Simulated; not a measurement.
**Run report: BH3Cl2O, geometry relaxation**

BH3Cl2O, computed with RKS PBE-D4/def2-SVP.

The input holds or restrains some coordinates. It belongs to a series of runs on one base structure; here: pulled along the bonds that form and break, towards end B. Figures and captions count atoms from 1; the log counts them from 0 in places.

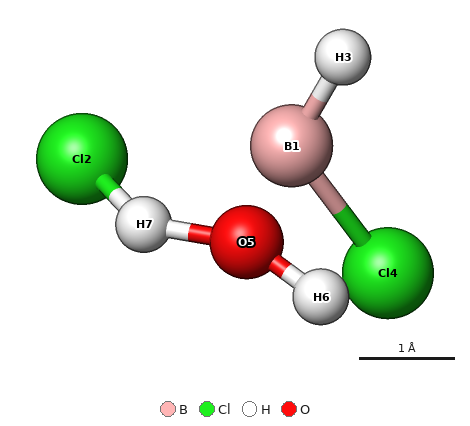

Figure 1. The starting structure (ball-and-stick view, seen at a tilt; atoms are numbered from 1 in the order of the input). Bond lengths as drawn: B–Cl 1.86 Å, B–H 1.19 Å, Cl–H 1.35 Å and H–O 1.01 to 1.15 Å.

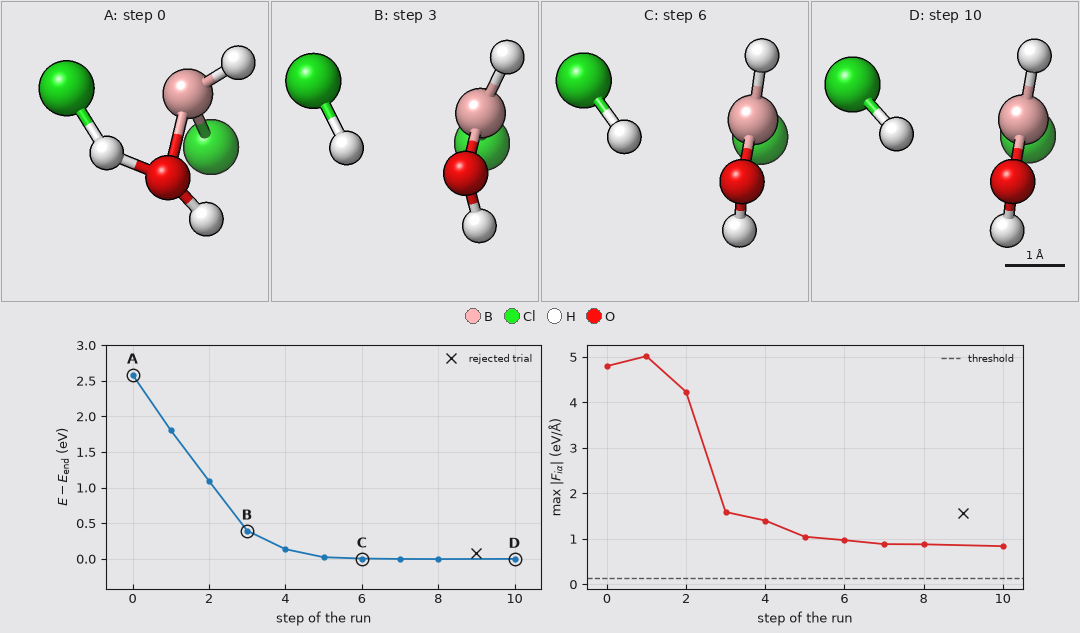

Figure 2. Frames of the restrained relaxation (ball-and-stick view, seen at a tilt) above the curves, on which the letters mark them (the first geometry is step 0 here and step 1 in the log).

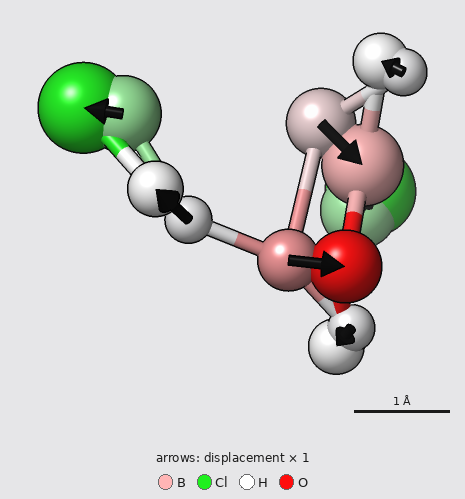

Figure 3. Start (faint) and end (solid) with the displacements as black arrows, at true length (ball-and-stick view, seen at a tilt). The two geometries are laid on each other by the best rigid fit. The largest move after the best rigid fit is that of B1, 0.63 Å. By element the largest moves are B 0.63 Å, O 0.61 Å, H 0.59 Å, Cl 0.42 Å. Among the contacts that change: O5–H7 1.148 → 2.208 Å, B1–O5 1.710 → 1.384 Å, B1–Cl4 1.860 → 1.769 Å, O5–H6 1.010 → 0.978 Å. Bonds break: O5–H7 (1.15 → 2.21 Å). Among the angles that change: Cl4–B1–O5 92.7° → 120.2°, H3–B1–O5 105.6° → 118.7°. After 10 geometry steps the energy has fallen by 2.587 eV. The largest force component goes from 4.8 to 0.84 eV/Å. The line search rejected the trial step at point 9 (counted from 0) and went back. (Atoms are counted from 1 in the order of the input.)

The input that produced these results follows, with the program's output.

Input file:
```yaml
crystal:
  periodic: [false, false, false]
  atoms:
    - { symbol: B, position_ang: [0.0, 0.0, 0.0] }
    - { symbol: Cl, position_ang: [0.0, 0.0, 2.21] }
    - { symbol: H, position_ang: [1.0305, 0.0, -0.595] }
    - { symbol: Cl, position_ang: [-1.6108, 0.0, -0.93] }
    - { symbol: O, position_ang: [-0.219, -1.6079, 0.5392] }
    - { symbol: H, position_ang: [-0.6224, -2.1606, -0.2037] }
    - { symbol: H, position_ang: [-0.1624, -1.1927, 1.6085] }
basis:
  gaussian: { orbitals: def2-SVP }
hamiltonian:
  xc: pbe
  dispersion: d4
relax:
  f_tol: 0.15
  max_steps: 25
  restrain:
    - { distance: [0, 4], at: 1.41, k: 30.0 }
    - { distance: [6, 1], at: 1.37, k: 30.0 }
    - { distance: [0, 1], at: 3.06, k: 30.0 }
    - { distance: [6, 4], at: 2.21, k: 30.0 }
```

Launched with:
```bash
dft run input.yaml --threads 1 --pin off --max-ram 2048MiB --backend cpu --events-out ev --progress --plain --runs-dir out
```

Output:
```
The last accepted step is kept in [file] (removed where the run ends without a failure and the disk answers)
Engine: dft, aarch64-unknown-linux-gnu
Functional definition: PBE
  parameter kappa = 0.804
  parameter beta = 0.06672455060314922
  exchange = pbe_x(kappa = kappa, mu = beta*pi^2/3)
  correlation = pbe_c(beta = beta)
861 factors; their error is unknown
mean field evaluation 1: about -27789.1553 eV, gradient 5.0e1 eV
mean field evaluation 2: about -27717.8569 eV, gradient 1.6e2 eV
mean field evaluation 4: about -27793.2914 eV, gradient 1.4e1 eV
mean field evaluation 8: about -27793.7897 eV, gradient 2.3e-1 eV
mean field evaluation 16: about -27793.7516 eV, gradient 1.3e-4 eV
mean field -27793.75162391 eV, -1021.4015328974 hartree, gradient 5.8e-5 eV, S^2 0.000000; 0 other end points of the search recorded, 0 dependent functions left out
the calculation of the forces begins
reference -27793.75165175 eV, -1021.4015339202 hartree; 25, 25 occupied and 54, 54 virtual orbitals, 861 factors
relax step   1: F+E_penalty+E_count = -27793.89840635 eV  Δ(F+E_penalty+E_count) = +0.000e0 eV  max|allowed force component| = 4.801e0 eV/Å  E_restraint = 29.09875212 eV  max|allowed force component, restraints' pulls added| = 3.629e1 eV/Å  Δτ_max = 0.0000 Å  (27 SCF iters, accepted)
  distance B 0 - O 4 = 1.7100 Å
  distance H 6 - Cl 1 = 1.3456 Å
  distance B 0 - Cl 1 = 2.2100 Å
  distance H 6 - O 4 = 1.1485 Å
these checks for a lower state are left out or cut short: starts, cluster_reference, orbital_swaps, neighbouring_geometries, increment
861 factors; their error is unknown
mean field -27794.53697166 eV, -1021.4303938947 hartree, gradient 7.9e-6 eV, S^2 0.000000; 0 other end points of the search recorded, 0 dependent functions left out
[... from here on the field's lines of each further geometry are left out, up to the last ...]
relax step   2: F+E_penalty+E_count = -27794.67832587 eV  Δ(F+E_penalty+E_count) = -7.799e-1 eV  max|allowed force component| = 5.018e0 eV/Å  E_restraint = 13.53985185 eV  max|allowed force component, restraints' pulls added| = 2.267e1 eV/Å  Δτ_max = 0.1949 Å  (33 SCF iters, accepted)
relax step   3: F+E_penalty+E_count = -27795.38954017 eV  Δ(F+E_penalty+E_count) = -7.112e-1 eV  max|allowed force component| = 4.236e0 eV/Å  E_restraint = 3.72186538 eV  max|allowed force component, restraints' pulls added| = 1.209e1 eV/Å  Δτ_max = 0.1948 Å  (32 SCF iters, accepted)
relax step   4: F+E_penalty+E_count = -27796.08873799 eV  Δ(F+E_penalty+E_count) = -6.992e-1 eV  max|allowed force component| = 1.591e0 eV/Å  E_restraint = 0.19769617 eV  max|allowed force component, restraints' pulls added| = 3.675e0 eV/Å  Δτ_max = 0.1948 Å  (30 SCF iters, accepted)
relax step   5: F+E_penalty+E_count = -27796.34864806 eV  Δ(F+E_penalty+E_count) = -2.599e-1 eV  max|allowed force component| = 1.404e0 eV/Å  E_restraint = 0.03824418 eV  max|allowed force component, restraints' pulls added| = 1.527e0 eV/Å  Δτ_max = 0.1943 Å  (30 SCF iters, accepted)
relax step   6: F+E_penalty+E_count = -27796.46153225 eV  Δ(F+E_penalty+E_count) = -1.129e-1 eV  max|allowed force component| = 1.048e0 eV/Å  E_restraint = 0.02805776 eV  max|allowed force component, restraints' pulls added| = 4.828e-1 eV/Å  Δτ_max = 0.2000 Å  (31 SCF iters, accepted)
relax step   7: F+E_penalty+E_count = -27796.48072936 eV  Δ(F+E_penalty+E_count) = -1.920e-2 eV  max|allowed force component| = 9.718e-1 eV/Å  E_restraint = 0.02894124 eV  max|allowed force component, restraints' pulls added| = 4.101e-1 eV/Å  Δτ_max = 0.0922 Å  (27 SCF iters, accepted)
relax step   8: F+E_penalty+E_count = -27796.48635652 eV  Δ(F+E_penalty+E_count) = -5.627e-3 eV  max|allowed force component| = 8.848e-1 eV/Å  E_restraint = 0.03107577 eV  max|allowed force component, restraints' pulls added| = 2.864e-1 eV/Å  Δτ_max = 0.0432 Å  (24 SCF iters, accepted)
relax step   9: F+E_penalty+E_count = -27796.48798668 eV  Δ(F+E_penalty+E_count) = -1.630e-3 eV  max|allowed force component| = 8.799e-1 eV/Å  E_restraint = 0.03213024 eV  max|allowed force component, restraints' pulls added| = 2.736e-1 eV/Å  Δτ_max = 0.0175 Å  (25 SCF iters, accepted)
relax step  10: F+E_penalty+E_count = -27796.39981101 eV  Δ(F+E_penalty+E_count) = +8.818e-2 eV  max|allowed force component| = 1.579e0 eV/Å  E_restraint = 0.01774222 eV  max|allowed force component, restraints' pulls added| = 2.060e0 eV/Å  Δτ_max = 0.1937 Å  (32 SCF iters, rejected (line search))
the calculation of the forces begins
reference -27796.35577003 eV, -1021.4972335019 hartree; 25, 25 occupied and 54, 54 virtual orbitals, 861 factors
relax step  11: F+E_penalty+E_count = -27796.48576289 eV  Δ(F+E_penalty+E_count) = +2.224e-3 eV  max|allowed force component| = 8.400e-1 eV/Å  E_restraint = 0.02677597 eV  max|allowed force component, restraints' pulls added| = 1.975e-2 eV/Å  Δτ_max = 0.0474 Å  (23 SCF iters, accepted)
  distance B 0 - O 4 = 1.3838 Å
  distance H 6 - Cl 1 = 1.3373 Å
  distance B 0 - Cl 1 = 3.0655 Å
  distance H 6 - O 4 = 2.2079 Å
861 factors; their error is unknown
mean field evaluation 96: about -27796.3557 eV, gradient 1.1e-1 eV
mean field -27796.35574131 eV, -1021.4972324464 hartree, gradient 8.8e-5 eV, S^2 0.000000; 1 other end points of the search recorded, 0 dependent functions left out
the calculation of the forces begins
reference -27796.35577003 eV, -1021.4972335019 hartree; 25, 25 occupied and 54, 54 virtual orbitals, 861 factors
Total energy: -27796.48579161 eV, -1021.5020117069 hartree
Atom 0 at    -0.069214    -0.451458    -0.414487 Å, force     0.039084    -0.762647     0.060924 eV/Å
Atom 1 at    -0.156373     0.120601     2.595862 Å, force     0.225200    -0.830942    -0.225188 eV/Å
Atom 2 at     0.943412     0.203582    -0.379463 Å, force    -0.004570    -0.004862    -0.001740 eV/Å
Atom 3 at    -1.564394     0.221743    -1.079480 Å, force    -0.004313     0.005704    -0.004339 eV/Å
Atom 4 at    -0.018721    -1.776587    -0.018927 Å, force    -0.022015     0.752965    -0.153454 eV/Å
Atom 5 at    -0.884214    -2.216351    -0.136805 Å, force     0.000475    -0.000188    -0.000253 eV/Å
Atom 6 at     0.165404    -1.062730     2.062300 Å, force    -0.233861     0.839969     0.324051 eV/Å
Dipole moment:    -0.120048    -0.404344    -0.060210 e Å
```

Trajectory as extended XYZ (Å, eV, eV/Å), 11 frames, from step=1 to step=11:
```
7
Properties=species:S:1:pos:R:3:forces:R:3 step=1 energy=-27793.89841
B     0.0000    0.0000    0.0000   -2.4116  -4.5169   0.6623
Cl    0.0000    0.0000    2.2100    0.7296   4.8006   1.6218
H     1.0305    0.0000   -0.5950    0.5768   1.1094   0.1598
Cl   -1.6108    0.0000   -0.9300    0.7649   1.5181   0.3265
O    -0.2190   -1.6079    0.5392    0.7720  -0.6741  -3.7990
H    -0.6224   -2.1606   -0.2037    0.3438   0.5824   1.4065
H    -0.1624   -1.1927    1.6085   -0.7756  -2.8194  -0.3779
7
Properties=species:S:1:pos:R:3:forces:R:3 step=2 energy=-27794.67833
B    -0.0219   -0.1002   -0.1294   -2.5327  -5.0183   0.2820
Cl    0.0063    0.0430    2.4000    0.1657   0.9454  -0.0029
H     1.0464    0.0132   -0.6051    0.8096   1.2983   0.0855
Cl   -1.6256    0.0199   -0.9450    0.3644   1.6593  -0.1288
O    -0.2013   -1.6071    0.3872    2.2656   2.2959   1.0233
H    -0.6330   -2.1771   -0.2348   -0.9007  -0.6256  -0.8285
H    -0.1549   -1.1529    1.7560   -0.1720  -0.5549  -0.4306
7
Properties=species:S:1:pos:R:3:forces:R:3 step=3 energy=-27795.38954
B    -0.0536   -0.2191   -0.2605   -1.0044  -4.2364  -0.1130
Cl    0.0129    0.0751    2.5393   -0.0537  -0.2122  -0.0701
H     1.0573    0.0359   -0.6029    0.2646   1.2864   0.2694
Cl   -1.6334    0.0482   -0.9557   -0.5916   1.7474  -0.6860
O    -0.1534   -1.5889    0.2318    2.7896   1.8931   1.5556
H    -0.6592   -2.1959   -0.2705   -1.5193  -0.9103  -0.9762
H    -0.1547   -1.1165    1.9474    0.1147   0.4321   0.0202
7
Properties=species:S:1:pos:R:3:forces:R:3 step=4 energy=-27796.08874
B    -0.0658   -0.3362   -0.3829    0.2958  -1.1736  -0.4652
Cl    0.0220    0.1164    2.6212   -0.1496  -0.5781  -0.0670
H     1.0560    0.0959   -0.5846   -0.5047   0.8258   0.2208
Cl   -1.6524    0.1085   -0.9736   -0.4004   1.0528  -0.4678
O    -0.0434   -1.6111    0.0883    0.4433  -1.5912   0.0858
H    -0.7245   -2.2277   -0.2802    0.1157   0.7481   0.5388
H    -0.1759   -1.1070    2.1408    0.1998   0.7162   0.1547
7
Properties=species:S:1:pos:R:3:forces:R:3 step=5 energy=-27796.34865
B    -0.0262   -0.4231   -0.4558    0.0208  -1.2164   0.5496
Cl    0.0026    0.1422    2.5857   -0.1973  -0.9295  -0.1872
H     1.0168    0.2366   -0.5088   -0.6259  -0.2769  -0.0310
Cl   -1.6324    0.1957   -0.9469    0.4821  -0.0195  -0.0356
O     0.0535   -1.7538   -0.0013   -1.3400   0.4444  -0.8897
H    -0.8179   -2.2576   -0.1651    1.4036   0.9962   0.3136
H    -0.1805   -1.1013    2.1211    0.2568   1.0018   0.2804
7
Properties=species:S:1:pos:R:3:forces:R:3 step=6 energy=-27796.46153
B    -0.0714   -0.4412   -0.4084    0.0116  -0.5890  -0.2966
Cl   -0.0248    0.1189    2.6082   -0.0237  -0.8889  -0.2286
H     0.9237    0.2438   -0.4017   -0.0354  -0.0599   0.0728
Cl   -1.5746    0.1914   -1.1327    0.1690  -0.0936   0.2063
O     0.0048   -1.7667   -0.0230    0.3161   1.0476   0.0735
H    -0.8588   -2.1926   -0.1059   -0.4828  -0.3362  -0.1394
H     0.0170   -1.1150    2.0926    0.0451   0.9200   0.3120
7
Properties=species:S:1:pos:R:3:forces:R:3 step=7 energy=-27796.48073
B    -0.0767   -0.4525   -0.4099   -0.0936  -0.6784   0.0227
Cl   -0.0604    0.1431    2.5999    0.0831  -0.8400  -0.1966
H     0.9210    0.2203   -0.3467    0.0136  -0.0047  -0.0171
Cl   -1.5718    0.2018   -1.1174    0.1428  -0.0621   0.0642
O    -0.0264   -1.7753   -0.0081    0.3535   0.9718  -0.1176
H    -0.8709   -2.2201   -0.1717   -0.4101  -0.2396  -0.0518
H     0.1010   -1.0784    2.0829   -0.0894   0.8530   0.2962
7
Properties=species:S:1:pos:R:3:forces:R:3 step=8 energy=-27796.48636
B    -0.0687   -0.4555   -0.4101   -0.0856  -0.6934   0.0160
Cl   -0.1020    0.1404    2.5987    0.1215  -0.7871  -0.2000
H     0.9368    0.2071   -0.3703    0.0237   0.0004  -0.0004
Cl   -1.5716    0.2159   -1.0766    0.0980  -0.0452   0.0343
O    -0.0182   -1.7809   -0.0181    0.2522   0.8848  -0.1200
H    -0.8707   -2.2239   -0.1606   -0.2864  -0.1502  -0.0267
H     0.1102   -1.0642    2.0660   -0.1233   0.7908   0.2967
7
Properties=species:S:1:pos:R:3:forces:R:3 step=9 energy=-27796.48799
B    -0.0666   -0.4556   -0.4121   -0.0680  -0.7062   0.0363
Cl   -0.1187    0.1361    2.5962    0.1364  -0.7537  -0.1864
H     0.9411    0.2040   -0.3784    0.0263   0.0032  -0.0010
Cl   -1.5710    0.2197   -1.0674    0.0774  -0.0379   0.0205
O    -0.0158   -1.7809   -0.0194    0.2390   0.8799  -0.1301
H    -0.8711   -2.2217   -0.1538   -0.2736  -0.1441  -0.0238
H     0.1181   -1.0628    2.0639   -0.1376   0.7588   0.2847
7
Properties=species:S:1:pos:R:3:forces:R:3 step=10 energy=-27796.39981 accepted=F
B    -0.0644   -0.4557   -0.4152    0.0888  -0.8450   0.0247
Cl   -0.3051    0.0833    2.5987    0.9200  -1.5787  -0.6541
H     0.9664    0.1749   -0.4187   -0.0181  -0.0138   0.0535
Cl   -1.5505    0.2542   -1.0542   -0.0498   0.0007  -0.0092
O    -0.0270   -1.7837   -0.0209   -0.1725   0.7819  -0.2052
H    -0.9111   -2.2032   -0.1043    0.1757   0.0780   0.0350
H     0.3076   -1.0311    2.0436   -0.9441   1.5769   0.7553
7
Properties=species:S:1:pos:R:3:forces:R:3 step=11 energy=-27796.48576
B    -0.0692   -0.4515   -0.4145    0.0391  -0.7626   0.0609
Cl   -0.1564    0.1206    2.5959    0.2252  -0.8309  -0.2252
H     0.9434    0.2036   -0.3795   -0.0046  -0.0049  -0.0017
Cl   -1.5644    0.2217   -1.0795   -0.0043   0.0057  -0.0043
O    -0.0187   -1.7766   -0.0189   -0.0220   0.7530  -0.1535
H    -0.8842   -2.2164   -0.1368    0.0005  -0.0002  -0.0003
H     0.1654   -1.0627    2.0623   -0.2339   0.8400   0.3241
```

Results in brief:

- outcome: converged under the restraints of the input
- total energy: −27796.4858 eV
- mean-field energy: −27796.3558 eV
- largest force (length of the vector) at the end, held atoms and coordinates included: 0.930 eV/Å
- hardware: 1 thread of Arm Neoverse V2, 24 GiB of memory available, shared host
- wall time: 24 s
- peak memory: 0.14 GiB
